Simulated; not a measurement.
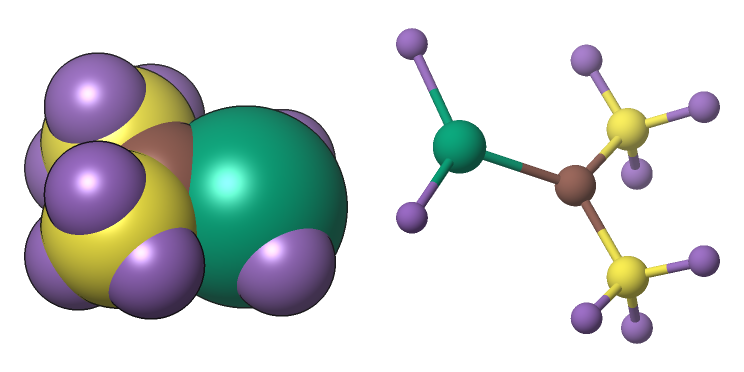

The same structure drawn twice, from different directions. Colours: aluminium teal, nitrogen brown, carbon yellow, hydrogen purple.

The geometry was computed by an optimisation with PBE0-D4/def2-TZVP.

> Give the formula.

C2H8AlN, 12 atoms: 2 carbon, 8 hydrogen, 1 aluminium and 1 nitrogen.

> How many bonds of each kind are drawn?

6 C–H, 2 C–N, 2 Al–H, 1 Al–N. Sticks follow a distance rule.

> Give the symmetry (Schoenflies symbol).

C2v.

> How many atoms are distinct by symmetry?

6: 1 Al, 1 N, 2 C, 2 H, 2 H, 4 H.

Time and hardware: a run of the PBE0-D4/def2-TZVP calculation behind this (12 atoms in its input) took 43 s (wall time) on 4 threads of Arm Neoverse V2. The host was shared with other jobs. The program was a development build.
